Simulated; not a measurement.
# C₂H₂BF (SMILES C#CBF): what the fields show

The calculation's input:

```
crystal:
  periodic: [false, false, false]
  atoms:
    - {symbol: C, position_ang: [0.512674, 0.629089, -1.044717]}
    - {symbol: C, position_ang: [0.184274, -0.129702, -1.934432]}
    - {symbol: B, position_ang: [0.979347, 1.540889, 0.078691]}
    - {symbol: F, position_ang: [0.248577, 2.596212, 0.422385]}
    - {symbol: H, position_ang: [1.993614, 1.347669, 0.678497]}
    - {symbol: H, position_ang: [-0.114540, -0.790270, -2.718403]}
basis:
  gaussian: {orbitals: def2-TZVPD}
output: {forces: true, orbitals: {seedname: orbitals}}
hamiltonian: {xc: {name: PBE0}}
```

Launched as:

```sh
dft run input.yaml --threads 1 --pin off --max-ram 2610MiB --events-out events.jsonl --progress --plain --runs-dir runs
```

Geometry: B3LYP/6-31G*.

All numbers below come from an electronic-structure code, isolated molecule in a Gaussian basis; Kohn-Sham density functional theory, functional PBE0.

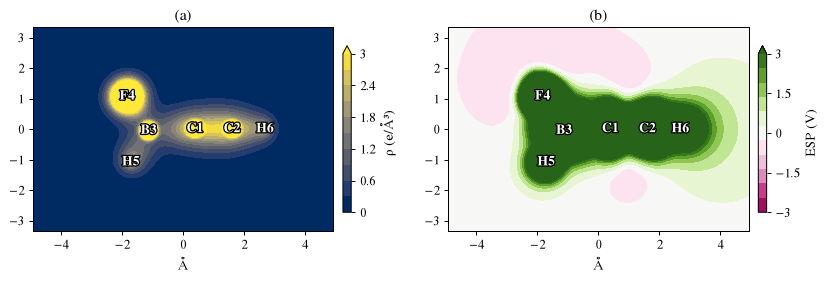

Figure 1. (a) electron density; (b) molecular electrostatic potential on the molecular plane.

Interpret the plot.

Atoms in the plane: C, B, F and H.
C–C (1.21 Å): ρ is about 2.8 e/Å³ halfway.
B–F (1.33 Å): ρ is about 2.2 e/Å³ halfway.
C–B (1.52 Å): the density is about 1.5 e/Å³ at the midpoint.
C–H (1.07 Å): ρ is about 2.1 e/Å³ halfway.
B–H (1.19 Å): ρ at the midpoint is about 1.3 e/Å³.
In this plane, outside the dense part of the molecule, the potential is most negative (−0.8 V) near F4.

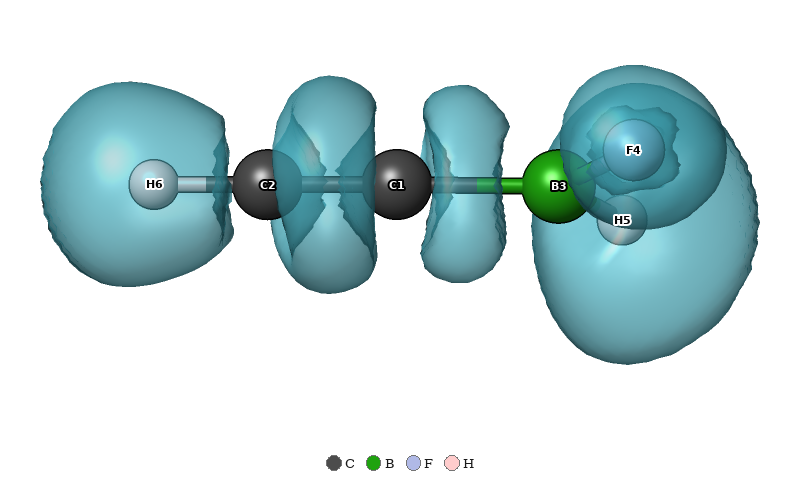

Figure 2. Isosurface of the electron localisation function at 0.75 (cyan), seen from one side. Core shells and regions of very low density are left out.

Identify the bonds, lone pairs and shells in this picture.

At this value the surface marks out one region between bonded B–C atoms (shared pairs), one region between bonded C–C atoms (shared pairs), two regions around hydrogen nuclei and one region on F in which the atom's valence shell and bonds are merged. Profiles from the grid: C–C (1.21 Å): the ELF peaks at about 0.85 between the atoms; a multiple bond. B–F (1.33 Å): the ELF peaks at about 0.85 between the atoms; a shared but strongly polarised pair.

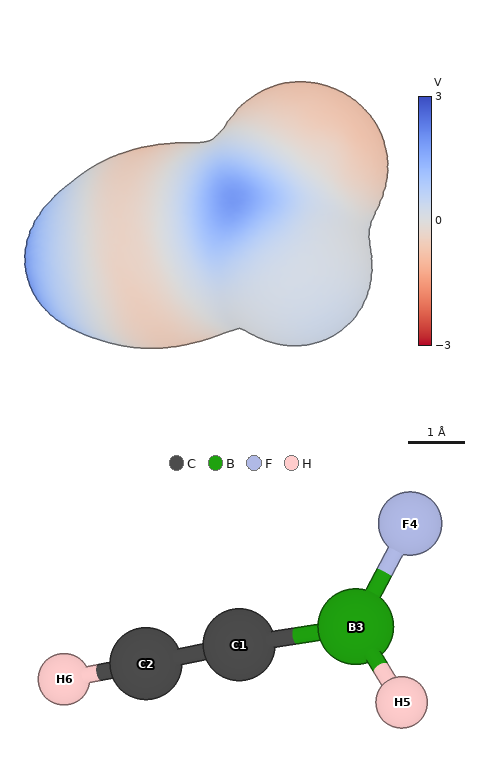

Figure 3. The molecular electrostatic potential painted on the density surface at 0.002 e/bohr³, seen at a tilt; the colour scale runs from red (negative) to blue (positive). The bare structure is drawn below in the same view.

Which sites attract a positive test charge, and which a negative one?

A positive charge is drawn to the negative regions and a negative charge to the positive ones. The most negative region (about −0.8 V, or −18 kcal/mol for a unit charge) lies over F4, the most positive (about +2.2 V, or +51 kcal/mol for a unit charge) over H6.

What dipole moment does the calculation give?

Its dipole moment is 1.67 D.

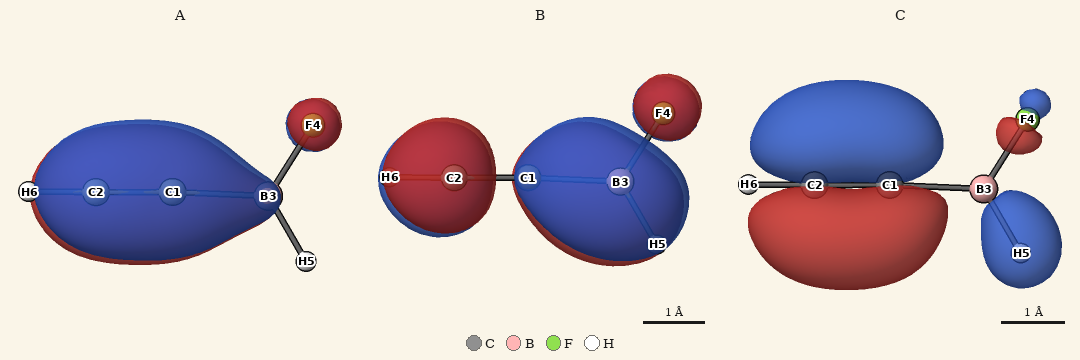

Figure 4. Three frontier orbitals at ±0.1 Å⁻³ᐟ² (red and blue are the two phases), in no order.

Order the three orbitals by energy and name them.

A is the HOMO−1 (−8.96 eV). By Hirshfeld shares it lies mainly on C1 (about 45 %) and C2 (about 45 %); it changes sign across the molecular plane (π type); π-bonding across C1–C2. C is the HOMO (−8.63 eV). It lies mainly on C2 (about 45 %) and C1 (about 40 %); it is symmetric in the molecular plane (an in-plane orbital: σ, lone-pair or in-plane π type). B is the LUMO (−1.98 eV). By Hirshfeld shares it lies mainly on B3 (about 40 %), C2 (about 25 %), C1 (about 15 %) and F4 (about 10 %); it changes sign across the molecular plane (π type); π-bonding across C1–B3; π-antibonding (a node) across C1–C2.

What is the HOMO–LUMO gap?

6.65 eV between the orbital energies.

Time and hardware: the run behind this (6 atoms in its input) took 2.5 s of wall time on one thread of Intel Xeon 6975P-C (Granite Rapids). The host was shared, and the program was a development build.
